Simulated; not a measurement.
Zn31S32: several calculations on one system

## 1. Relaxation

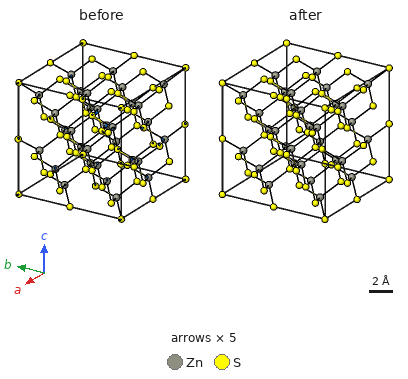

The structure of a defect cell of composition Zn31S32 (cell charge +1) before (left) and after (right) a relaxation, at one scale. The blue arrows give the displacements, magnified 5 times.

The picture is a ball-and-stick view of the cell of the calculation (origin shifted), seen from a free direction.

These are results of an electronic-structure code, DFT, PBEsol, PAW, plane waves, not measurements. Set-up: plane-wave cutoff 420 eV; k-point mesh 1 × 1 × 1; mesh shifted by (0.25, 0.25, 0.25); collinear spin; atoms relaxed in a fixed cell; force threshold 0.03 eV/Å; at most 80 steps.

**Describe what moved and what it gained.**

The energy falls by 0.569 eV per cell of the calculation in 4 geometry steps. The largest force component goes from 0.62 to 0.015 eV/Å. The atom that moves furthest is an S atom (0.22 Å along [−2 −2 −3]). By element the largest moves are S 0.22 Å, Zn 0.14 Å. The cell stays as it was. Some distances before and after: S–Zn 2.437 → 2.330 Å, S–Zn 2.242 → 2.341 Å, S–Zn 2.237 → 2.325 Å, S–Zn 2.362 → 2.287 Å. Bond angles that change, for instance: S–Zn–S 107.9° → 117.2°, S–Zn–S 109.0° → 117.2°, S–Zn–S 110.0° → 117.4°. Cost: 8 s on 1 × NVIDIA H100 80GB HBM3 with 4 threads of AMD EPYC 7R13 Processor, peak memory 1.5 GiB.

Limits of the set-up: the cell is charged, on a uniform background, and energies carry no finite-size correction.

## 2. Relaxation

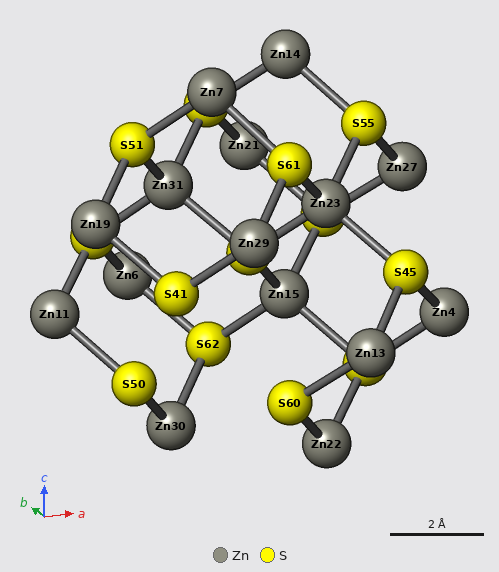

Starting structure of a defect cell of composition Zn$_{31}$S$_{32}$ (cell charge −2). Style: ball-and-stick. Shown: the atoms within 5.0 Å of the atom that moves most (axes of the cell of the calculation (origin shifted)), slightly off an axis.

The calculation used DFT, PBEsol, PAW, plane waves.

(plane-wave cutoff 420 eV; k-point mesh 1 × 1 × 1; mesh shifted by (0.25, 0.25, 0.25); no spin polarisation; atoms relaxed in a fixed cell; force threshold 0.03 eV/Å; at most 80 steps)

```
CELL_PARAMETERS angstrom
10.71254 0.00000 0.00000
0.00000 10.71254 0.00000
0.00000 0.00000 10.71254
ATOMIC_POSITIONS crystal
Zn 0.99751 0.00308 0.99757
Zn 0.99779 0.99870 0.50248
Zn 0.99990 0.50082 0.99847
Zn 0.00042 0.49876 0.50134
Zn 0.49888 0.00215 0.00487
Zn 0.50055 0.00047 0.50096
Zn 0.50146 0.50186 0.00386
Zn 0.25255 0.25430 0.99645
Zn 0.24835 0.24747 0.50114
Zn 0.25265 0.74803 0.00336
Zn 0.25420 0.75293 0.50063
Zn 0.75118 0.24904 0.00249
Zn 0.75151 0.24745 0.49881
Zn 0.75038 0.75187 0.00097
Zn 0.74702 0.74980 0.50105
Zn 0.24903 0.00067 0.24772
Zn 0.24922 0.00203 0.74762
Zn 0.25201 0.50284 0.24865
Zn 0.25082 0.50058 0.75019
Zn 0.74731 0.00059 0.24514
Zn 0.75145 0.00055 0.75001
Zn 0.74763 0.49936 0.24869
Zn 0.74732 0.50284 0.74967
Zn 0.00066 0.24787 0.24951
Zn 0.00010 0.24980 0.75000
Zn 0.00052 0.75349 0.24937
Zn 0.00013 0.74770 0.74526
Zn 0.50242 0.24753 0.25027
Zn 0.50174 0.25099 0.74869
Zn 0.50165 0.74524 0.24829
Zn 0.49669 0.74795 0.75034
S 0.12328 0.12089 0.12774
S 0.12423 0.12778 0.61976
S 0.12347 0.62397 0.12592
S 0.12484 0.62484 0.62174
S 0.62684 0.12496 0.12839
S 0.62662 0.12241 0.62159
S 0.62602 0.62243 0.12408
S 0.62553 0.62410 0.62803
S 0.37687 0.37860 0.12520
S 0.37789 0.37123 0.62482
S 0.37399 0.87743 0.12625
S 0.37969 0.87307 0.62262
S 0.87536 0.37600 0.12532
S 0.87261 0.37515 0.62633
S 0.87511 0.87733 0.12411
S 0.87547 0.87347 0.62594
S 0.37144 0.12486 0.37468
S 0.37736 0.12659 0.87457
S 0.37900 0.62602 0.37511
S 0.37504 0.62517 0.87553
S 0.87261 0.12764 0.37515
S 0.87330 0.12696 0.87619
S 0.87604 0.62426 0.37440
S 0.87345 0.62719 0.87594
S 0.12843 0.37195 0.37022
S 0.12947 0.37618 0.87546
S 0.12510 0.87608 0.37768
S 0.12621 0.87559 0.87695
S 0.62379 0.37636 0.37460
S 0.62316 0.37669 0.87191
S 0.62861 0.87469 0.37609
S 0.62524 0.87657 0.87576
```

### Predict the outcome.

The atom that moves furthest is S39 (0.15 Å along [−2 −2 −3]). Largest moves by element: S 0.15 Å, Zn 0.13 Å. The lattice vectors keep their values. Among the contacts that change: Zn13–S60 2.356 → 2.258 Å, Zn11–S50 2.333 → 2.258 Å, Zn15–S62 2.278 → 2.350 Å, Zn11–S43 2.274 → 2.343 Å. Bond angles that change, for instance: S39–Zn31–S63 107.9° → 115.1°, S39–Zn15–S47 109.0° → 115.0°, S43–Zn31–S51 112.0° → 106.8°. After 3 geometry steps the energy has fallen by 0.810 eV per cell of the calculation. The largest force component goes from 0.8 to 0.014 eV/Å.

The end point in the same view:

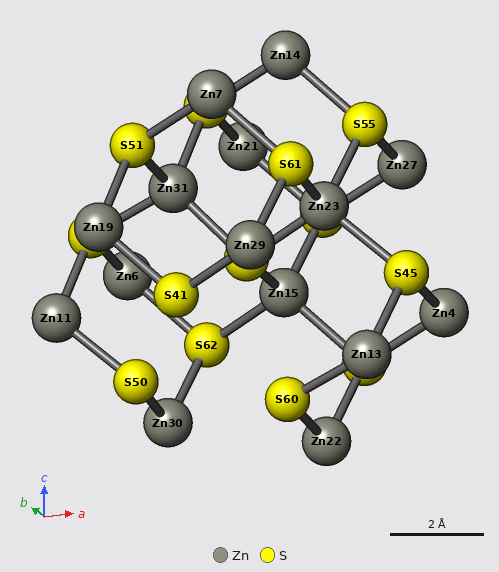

Limits of the set-up: the cell is charged, on a uniform background, and energies carry no finite-size correction.

## 3. Defect

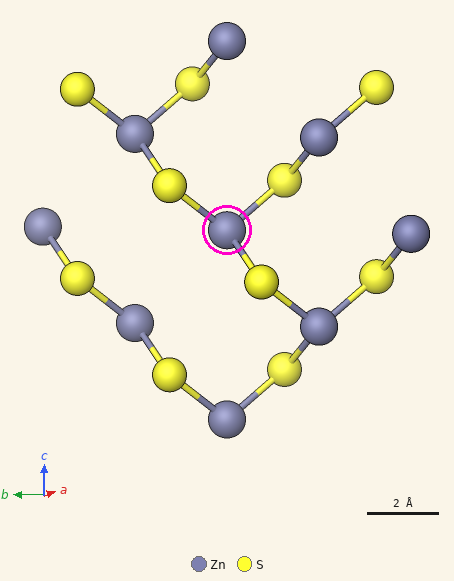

Perfect ZnS. Style: ball-and-stick. Shown: the atoms within 6.0 Å of one point, in a slice 3.4 Å thick across the line of sight, from a free direction.

Method: DFT, PBEsol, PAW, plane waves. Settings: plane-wave cutoff 420 eV; k-point mesh 1 × 1 × 1; mesh shifted by (0.25, 0.25, 0.25); collinear spin. Fermi-Dirac smearing of 0.01 eV. A uniform background neutralises the charged cell. The axes drawn are those of the host's conventional cell.

A zinc atom is taken out (a vacancy) at the ringed place, in charge state +1. The supercell has 64 sites, and the atoms are relaxed at the host's cell.

**Predict the relaxed surroundings of the defect.**

Around the empty Zn site the host had 4 S at 2.32 Å; after relaxation the nearest atoms are 4 S at 2.12 to 2.27 Å. Of the host's atoms, a sulfur atom moves furthest from its site, by 0.21 Å. The cell's net moment is 1.00 μB.

The relaxed defect, seen from the same direction:

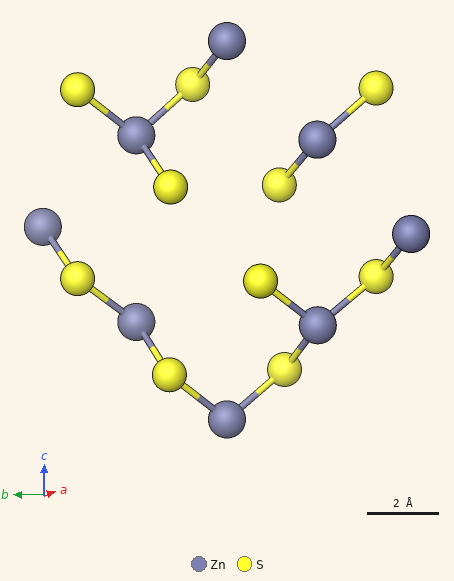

Limits of the set-up: the cell is charged, on a uniform background, and energies carry no finite-size correction.

## 4. Defect

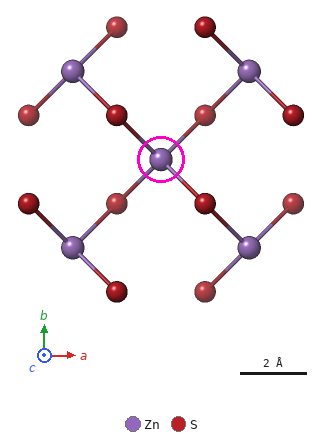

Perfect ZnS. A ball-and-stick model of the atoms within 4.6 Å of one point, in a slice 5.0 Å thick across the line of sight, seen along the c axis.

These are results of an electronic-structure code, DFT, PBEsol, PAW, plane waves, not measurements. (plane-wave cutoff 420 eV; k-point mesh 1 × 1 × 1; mesh shifted by (0.25, 0.25, 0.25); collinear spin) Fermi-Dirac smearing of 0.01 eV. A uniform background neutralises the charged cell. The axes drawn are those of the host's conventional cell.

A zinc atom is taken out (a vacancy) at the ringed place, in charge state −2. The supercell has 64 sites, and the atoms are relaxed at the host's cell.

Q: Predict the relaxed surroundings of the defect.

A: Around the empty Zn site the host had 4 S at 2.32 Å; after relaxation the nearest atoms are 4 S at 2.19 to 2.22 Å. Of the host's atoms, a sulfur atom moves furthest from its site, by 0.14 Å. The cell ends without a net magnetic moment.

The relaxed defect, seen from the same direction:

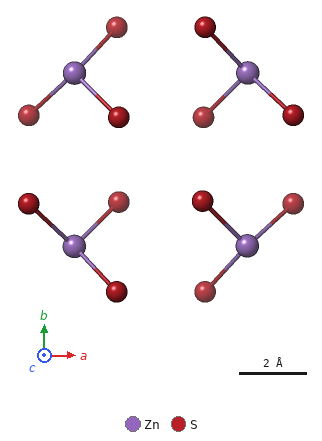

Limits of the set-up: the cell is charged, on a uniform background, and energies carry no finite-size correction.
